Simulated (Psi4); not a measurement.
# H2SO4 (sulfuric acid) at B2PLYP/def2-SVP (density fitting for correlation)

Aim: the energy change on altering one bond length of H2SO4 (sulfuric acid) at B2PLYP/def2-SVP (density fitting for correlation), from 2 runs. 

The results are computed with Psi4 1.11.

10 further runs of the same task are left out: 9 that didn't finish, 1 set aside as unsound or not needed.

## (1) The system as given

H2SO4 has 7 atoms, charge 0, and is taken as a singlet. SMILES: `O=S(=O)(O)O`. Geometry: relaxed at PBE0-D4/def2-TZVP. This is one conformer, not always the lowest.

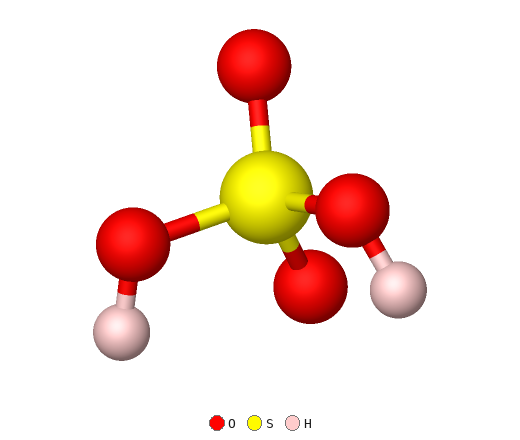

Viewed from a chosen angle; oxygen red, sulfur yellow, hydrogen pink.

## (2) The energy at B2PLYP/def2-SVP (density fitting for correlation)

File job.in:

```
memory 2200 mb

molecule system {
  0 1
  O      0.378560    -1.582120     0.852810
  S     -0.025180    -0.469810     0.088090
  O     -0.941220    -0.546190    -1.001730
  O     -0.574200     0.600630     1.111480
  O      1.296500     0.218440    -0.436390
  H     -1.246070     1.137720     0.671090
  H      1.111610     0.641340    -1.285360
  symmetry c1
}

set {
  basis def2-SVP
  puream true
  e_convergence 1e-09
  d_convergence 1e-08
  scf_type pk
  dft_radial_points 99
  dft_spherical_points 590
  num_frozen_docc 9
}

energy_value, wavefunction = energy("b2plyp", return_wfn=True)
```

Launch:

```console
$ psi4 -i job.in -o job.out -n 1
```

job.out, cut to the lines that bear on the results:

```text
[...]
  Running in c1 symmetry.
[...]
  Nuclear repulsion =  290.883803720811159
[...]
  Multiplicity = 1
[...]
  Nalpha       = 25
  Nbeta        = 25
[...]
    Number of basis functions: 84
[...]
   @RKS iter   1:  -698.84134227784727    6.61759e-01   1.10600e-02 DIIS/ADIIS
[...]
   @RKS iter  11:  -699.16172111559001   -1.38698e-11   8.31914e-09 DIIS
[...]
    Orbital Energies [Eh]
    ---------------------
    Doubly Occupied:
       1A    -90.449313     2A    -19.813591     3A    -19.813501
       4A    -19.752429     5A    -19.742480     6A     -8.640587
       7A     -6.494351     8A     -6.493849     9A     -6.492718
      10A     -1.365729    11A     -1.227884    12A     -1.201061
      13A     -1.188079    14A     -0.801573    15A     -0.716285
      16A     -0.638660    17A     -0.604951    18A     -0.580797
      19A     -0.526826    20A     -0.513816    21A     -0.477832
      22A     -0.460094    23A     -0.424926    24A     -0.418527
      25A     -0.405581
[...]
  @RKS Final Energy:  -699.16172111559001
   => Energetics <=
    Nuclear Repulsion Energy =            290.8838037208111587
    One-Electron Energy =               -1540.7121719224824119
    Two-Electron Energy =                 579.8189846268644487
    DFT Exchange-Correlation Energy =     -29.1523375407831438
    Empirical Dispersion Energy =           0.0000000000000000
    VV10 Nonlocal Energy =                  0.0000000000000000
    Total Energy =                       -699.1617211155900122
[...]
 Multipole Moments:
 ------------------------------------------------------------------------------------
     Multipole            Electronic (a.u.)      Nuclear  (a.u.)        Total (a.u.)
 ------------------------------------------------------------------------------------
 L = 1.  Multiply by 2.5417464519 to convert [e a0] to [Debye]
 Dipole X            :         -0.0717881           -0.1575680           -0.2293561
 Dipole Y            :         -0.8321344            2.3189732            1.4868388
 Dipole Z            :          0.1235235           -0.7790709           -0.6555474
 Magnitude           :                                                    1.6410473
[...]
```

Wall time 9 s (1 thread of Intel Xeon 6975P-C (Granite Rapids), shared host); peak memory 1.1 GiB.

## (3) The distorted shape at the same level

File h2o4s.inp:

```
memory 2200 MB

molecule mol {
  0 1
  O      1.111397    -1.521016     1.724672
  S      0.707657    -0.408706     0.959952
  O     -0.941220    -0.546190    -1.001730
  O      0.158637     0.661734     1.983342
  O      2.029337     0.279544     0.435472
  H     -0.513233     1.198824     1.542952
  H      1.844447     0.702444    -0.413498
  units angstrom
  symmetry c1
}

set globals {
  basis                def2-SVP
  puream               true
  e_convergence        1e-09
  d_convergence        1e-08
  scf_type             pk
  dft_radial_points    99
  dft_spherical_points 590
  num_frozen_docc      9
}

E, wfn = energy('b2plyp', return_wfn=True)
```

Launch:

```console
$ psi4 h2o4s.inp h2o4s.out -n 1
```

h2o4s.out, cut to the lines that bear on the results:

```text
[...]
  Running in c1 symmetry.
[...]
  Nuclear repulsion =  257.002557743131661
[...]
  Multiplicity = 1
[...]
  Nalpha       = 25
  Nbeta        = 25
[...]
    Number of basis functions: 84
[...]
   @RKS iter   1:  -698.17653197886068    3.62806e-01   1.38238e-02 ADIIS/DIIS
[...]
   @RKS iter  19:  -698.96060265878850   -1.02318e-12   5.61190e-09 DIIS
[...]
    Orbital Energies [Eh]
    ---------------------
    Doubly Occupied:
       1A    -90.389335     2A    -19.818060     3A    -19.818015
       4A    -19.800837     5A    -19.747072     6A     -8.593327
       7A     -6.445987     8A     -6.445384     9A     -6.440236
      10A     -1.333903    11A     -1.229537    12A     -1.199627
      13A     -0.998495    14A     -0.817449    15A     -0.712319
      16A     -0.668080    17A     -0.584541    18A     -0.556430
      19A     -0.516284    20A     -0.481469    21A     -0.479632
      22A     -0.421936    23A     -0.393555    24A     -0.393397
      25A     -0.362722
[...]
  @RKS Final Energy:  -698.96060265878850
   => Energetics <=
    Nuclear Repulsion Energy =            257.0025577431316606
    One-Electron Energy =               -1473.8157543720187732
    Two-Electron Energy =                 546.8923592192440992
    DFT Exchange-Correlation Energy =     -29.0397652491456419
    Empirical Dispersion Energy =           0.0000000000000000
    VV10 Nonlocal Energy =                  0.0000000000000000
    Total Energy =                       -698.9606026587885026
[...]
 Multipole Moments:
 ------------------------------------------------------------------------------------
     Multipole            Electronic (a.u.)      Nuclear  (a.u.)        Total (a.u.)
 ------------------------------------------------------------------------------------
 L = 1.  Multiply by 2.5417464519 to convert [e a0] to [Debye]
 Dipole X            :         -0.1967440            0.0687017           -0.1280423
 Dipole Y            :         -0.8466321            2.3378396            1.4912075
 Dipole Z            :         -0.0244027           -0.5098760           -0.5342787
 Magnitude           :                                                    1.5891974
[...]
```

Run time: 11 s. Hardware: 1 thread of Intel Xeon 6975P-C (Granite Rapids), shared host; peak memory 1 GiB.

## (4) Summary of results

At B2PLYP/def2-SVP (density fitting for correlation), 9 core orbitals frozen:

```
                                                         quantity          value
                                        first shape: total energy  -699.45244 Eh
                   first shape: HOMO energy (SCF part's orbitals)      -11.04 eV
                   first shape: LUMO energy (SCF part's orbitals)        1.56 eV
                 first shape: HOMO–LUMO gap (SCF part's orbitals)       12.60 eV
                                    distorted shape: total energy  -699.24213 Eh
               distorted shape: HOMO energy (SCF part's orbitals)       -9.87 eV
               distorted shape: LUMO energy (SCF part's orbitals)       -2.83 eV
             distorted shape: HOMO–LUMO gap (SCF part's orbitals)        7.04 eV
energy change with the S2–O3 bond stretched from 1.426 to 2.566 Å       5.723 eV
```

**Reading.** With the S2–O3 bond stretched from 1.426 to 2.566 Å the energy rises by 5.72 eV (552 kJ/mol). The first shape isn't relaxed at this level, so the change isn't measured from a minimum. A restricted reference can't describe the breaking bond well at this length.
